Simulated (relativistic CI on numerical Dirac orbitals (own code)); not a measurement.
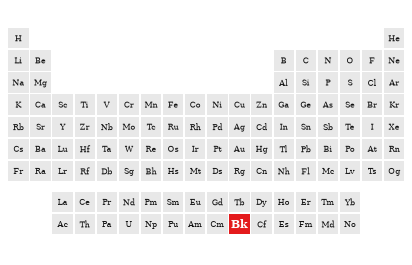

*The place of berkelium in the periodic table.*

# Relativistic CI calculation, with input and output: Bk

- system: Bk.
- method: Dirac-Coulomb-Breit CI, KLI orbitals optimised for each configuration, model QED (radiative potential, 1s self-energy scaled to tabulated hydrogen-like ionisation energies), numerical settings as typed (relativistic CI on numerical Dirac orbitals, in-house)

**Input file**
```
atom Bk  Z=97  charge=0  electrons=97
nucleus A=247  rms_radius_fm=5.8153
hamiltonian dirac-coulomb  breit=on  qed=on  c_scale=1
orbitals kli  potential=per-configuration
slater_scale 1
correlation none
mixing on
grid step=0.0125 r_max=323.6
scf mixing=0.4 start=green max_iterations=30 tolerance=2e-08 node_fill=0.05
configurations
  [Rn] 5f9 7s2
  [Rn] 5f10 7s
  [Rn] 5f11
end
```

Launched within a batch (the task file carries these settings):
```bash
python <driver script> task.json out
```

The program writes its results to a structured record and prints no log; tables and figures of this report are taken from that record.

**What the run reported**

- outcome: not converged
- hardware: 1 CPU thread, shared host

**Diagnosis**

The run did not meet its convergence test, so its last values are not results. Caveats: SCF of 1s2 2s2 2p6 3s2 3p6 3d10 4s2 4p6 4d10 4f14 5s2 5p6 5d10 5f9 6s2 6p6 7s2 did not converge.
